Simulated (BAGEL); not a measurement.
# C2H5BN (SMILES B[N]C=C): ROHF/def2-SVPD (density fitting with qzvpp-jkfit)

Aim: the vertical doublet–quartet gap of C2H5BN at ROHF/def2-SVPD (density fitting with qzvpp-jkfit), from 2 runs. 

The results are computed with BAGEL 1.2.2.

1 further run of the same task is left out (set aside as unsound or not needed).

## Step 1: The molecule

C2H5BN: 9 atoms, total charge 0, spin state doublet. As SMILES, `B[N]C=C`. The shape is that of a PBE0-D4/def2-TZVP optimisation.

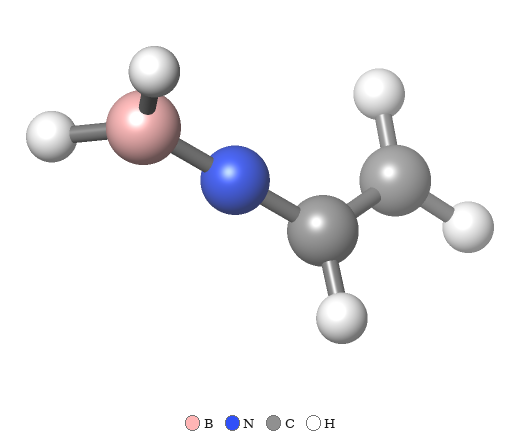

Viewed from a chosen angle; boron pink, nitrogen blue, carbon grey, hydrogen white.

## Step 2: The energy at ROHF/def2-SVPD (density fitting with qzvpp-jkfit)

Input file input.json:

```json
{ "bagel": [

{
  "title": "molecule",
  "basis": "def2-svpd.json",
  "df_basis": "qzvpp-jkfit",
  "angstrom": true,
  "geometry": [
    { "atom": "B", "xyz": [   -0.864600,    1.674800,   -0.110400 ] },
    { "atom": "N", "xyz": [   -0.486400,    0.387700,   -0.106200 ] },
    { "atom": "C", "xyz": [   -0.126200,   -0.844400,   -0.102100 ] },
    { "atom": "C", "xyz": [    1.161000,   -1.270600,    0.212300 ] },
    { "atom": "H", "xyz": [   -1.300900,    2.164000,    0.896800 ] },
    { "atom": "H", "xyz": [   -0.758900,    2.316900,   -1.120700 ] },
    { "atom": "H", "xyz": [   -0.871400,   -1.601800,   -0.359600 ] },
    { "atom": "H", "xyz": [    1.410600,   -2.323300,    0.200400 ] },
    { "atom": "H", "xyz": [    1.925400,   -0.549500,    0.472300 ] }
  ]
},
{
  "title": "rohf",
  "nopen": 1
},
{
  "title": "print",
  "file": "orbitals.molden",
  "orbitals": true
}

]}
```

The basis set def2-SVPD is read from a file made from the Basis Set Exchange's data (not shown).

On the command line:

```sh
$ BAGEL_NUM_THREADS=1 BAGEL input.json > input.out
```

Output:

```text
* using 1 threads per process

  ===============================================================
  ===============================================================

  *** Geometry ***

  { "atom" : "B", "xyz" : [     -1.633857,      3.164913,     -0.208626 ] },
  { "atom" : "N", "xyz" : [     -0.919163,      0.732647,     -0.200689 ] },
  { "atom" : "C", "xyz" : [     -0.238483,     -1.595685,     -0.192941 ] },
  { "atom" : "C", "xyz" : [      2.193972,     -2.401086,      0.401189 ] },
  { "atom" : "H", "xyz" : [     -2.458345,      4.089367,      1.694706 ] },
  { "atom" : "H", "xyz" : [     -1.434113,      4.378306,     -2.117816 ] },
  { "atom" : "H", "xyz" : [     -1.646707,     -3.026963,     -0.679546 ] },
  { "atom" : "H", "xyz" : [      2.665648,     -4.390401,      0.378701 ] },
  { "atom" : "H", "xyz" : [      3.638479,     -1.038405,      0.892518 ] },

  Number of auxiliary basis functions:      392

  Since a DF basis is specified, we compute 2- and 3-index integrals:
    o Being stored without compression. Storage requirement is 0.045 GB

  Number of basis functions:      120
  Number of electrons      :       29

    * METHOD: MOLECULE                             0.20

  *** Open-shell HF ***

  === Nuclear Repulsion ===
    97.1167409139

      * DIIS with orbital gradients will be used.

  === ROHF iteration (def2-svpd.json) ===
      0       -157.46014819          0.02632148           0.11
      1       -157.57156174          0.01766368           0.11
      2       -157.59350092          0.01211340           0.11
      3       -157.61701655          0.00202483           0.11
      4       -157.61807571          0.00083858           0.11
      5       -157.61874266          0.00061270           0.11
      6       -157.61933569          0.00051668           0.11
      7       -157.61991257          0.00033042           0.11
      8       -157.62020951          0.00010798           0.11
      9       -157.62068574          0.00003627           0.11
     10       -157.62070146          0.00002300           0.11
     11       -157.62066157          0.00000536           0.11
     12       -157.62068384          0.00000221           0.11
     13       -157.62068465          0.00000145           0.11
     14       -157.62068550          0.00000060           0.11
     15       -157.62068494          0.00000018           0.11
     16       -157.62068452          0.00000006           0.11
     17       -157.62068455          0.00000003           0.11
     18       -157.62068457          0.00000001           0.11
     19       -157.62068458          0.00000001           0.11
    * SCF iteration converged.

    * S^2 (ROHF) is 0.7500

    * Permanent dipole moment:
           (   -0.479162,     1.026771,    -0.051601) a.u.

    * METHOD: ROHF                                 2.39

    * METHOD: PRINT                                0.04

  ===============================================================
```

Wall time 2.8 s (1 thread of Arm Neoverse V1, shared host); peak memory 0.13 GiB.

## Step 3: The quartet at the same level

Input file calc.json:

```json
{ "bagel" : [

{
  "title" : "molecule",
  "basis" : "def2-svpd.json",
  "df_basis" : "qzvpp-jkfit",
  "angstrom" : "true",
  "geometry" : [
    { "atom" : "B", "xyz" : [      -0.864600,       1.674800,      -0.110400 ] },
    { "atom" : "N", "xyz" : [      -0.486400,       0.387700,      -0.106200 ] },
    { "atom" : "C", "xyz" : [      -0.126200,      -0.844400,      -0.102100 ] },
    { "atom" : "C", "xyz" : [       1.161000,      -1.270600,       0.212300 ] },
    { "atom" : "H", "xyz" : [      -1.300900,       2.164000,       0.896800 ] },
    { "atom" : "H", "xyz" : [      -0.758900,       2.316900,      -1.120700 ] },
    { "atom" : "H", "xyz" : [      -0.871400,      -1.601800,      -0.359600 ] },
    { "atom" : "H", "xyz" : [       1.410600,      -2.323300,       0.200400 ] },
    { "atom" : "H", "xyz" : [       1.925400,      -0.549500,       0.472300 ] }
  ]
},

{ "title" : "rohf", "nopen" : 3 },

{ "title" : "print", "file" : "orbitals.molden", "orbitals" : "true" }

]}
```

The basis set def2-SVPD is read from a file made from the Basis Set Exchange's data (not shown).

On the command line:

```sh
$ BAGEL_NUM_THREADS=1 BAGEL calc.json > calc.out
```

Output:

```text
* using 1 threads per process

  ===============================================================
  ===============================================================

  *** Geometry ***

  { "atom" : "B", "xyz" : [     -1.633857,      3.164913,     -0.208626 ] },
  { "atom" : "N", "xyz" : [     -0.919163,      0.732647,     -0.200689 ] },
  { "atom" : "C", "xyz" : [     -0.238483,     -1.595685,     -0.192941 ] },
  { "atom" : "C", "xyz" : [      2.193972,     -2.401086,      0.401189 ] },
  { "atom" : "H", "xyz" : [     -2.458345,      4.089367,      1.694706 ] },
  { "atom" : "H", "xyz" : [     -1.434113,      4.378306,     -2.117816 ] },
  { "atom" : "H", "xyz" : [     -1.646707,     -3.026963,     -0.679546 ] },
  { "atom" : "H", "xyz" : [      2.665648,     -4.390401,      0.378701 ] },
  { "atom" : "H", "xyz" : [      3.638479,     -1.038405,      0.892518 ] },

  Number of auxiliary basis functions:      392

  Since a DF basis is specified, we compute 2- and 3-index integrals:
    o Being stored without compression. Storage requirement is 0.045 GB

  Number of basis functions:      120
  Number of electrons      :       29

    * METHOD: MOLECULE                             0.19

  *** Open-shell HF ***

  === Nuclear Repulsion ===
    97.1167409139

      * DIIS with orbital gradients will be used.

  === ROHF iteration (def2-svpd.json) ===
      0       -157.22004333          0.02635224           0.11
      1       -157.34193200          0.01880261           0.11
      2       -157.37761939          0.01446454           0.11
      3       -157.41603492          0.00265635           0.11
      4       -157.41998501          0.00126294           0.11
      5       -157.42119294          0.00054003           0.11
      6       -157.42155606          0.00030775           0.11
      7       -157.42174039          0.00027671           0.11
      8       -157.42188250          0.00025188           0.11
      9       -157.42198469          0.00016957           0.11
     10       -157.42220617          0.00007524           0.11
     11       -157.42242531          0.00004592           0.11
     12       -157.42246134          0.00002853           0.11
     13       -157.42241107          0.00001273           0.11
     14       -157.42248977          0.00000594           0.11
     15       -157.42247706          0.00000371           0.11
     16       -157.42247537          0.00000187           0.11
     17       -157.42247533          0.00000116           0.11
     18       -157.42247505          0.00000062           0.11
     19       -157.42247556          0.00000034           0.12
     20       -157.42247557          0.00000018           0.11
     21       -157.42247554          0.00000014           0.11
     22       -157.42247552          0.00000009           0.11
     23       -157.42247554          0.00000006           0.12
     24       -157.42247550          0.00000004           0.11
     25       -157.42247547          0.00000003           0.11
     26       -157.42247547          0.00000002           0.11
     27       -157.42247547          0.00000002           0.11
     28       -157.42247546          0.00000001           0.11
     29       -157.42247546          0.00000001           0.11
    * SCF iteration converged.

    * S^2 (ROHF) is 3.7500

    * Permanent dipole moment:
           (   -1.167105,     2.806716,    -0.102067) a.u.

    * METHOD: ROHF                                 3.56

    * METHOD: PRINT                                0.04

  ===============================================================
```

It took 4.2 s on 1 thread of Arm Neoverse V1, shared host; peak memory 0.13 GiB.

## Step 4: Results

At ROHF/def2-SVPD (density fitting with qzvpp-jkfit):

```
                                        quantity          value
                           doublet: total energy  -157.62068 Eh
                          doublet: dipole moment         2.88 D
                                   doublet: ⟨S²⟩          0.750
                           quartet: total energy  -157.42248 Eh
                          quartet: dipole moment         7.73 D
                                   quartet: ⟨S²⟩          3.750
vertical energy of the quartet above the doublet       5.394 eV
```

In words: At this shape the quartet lies 5.39 eV (124 kcal/mol) above the doublet.
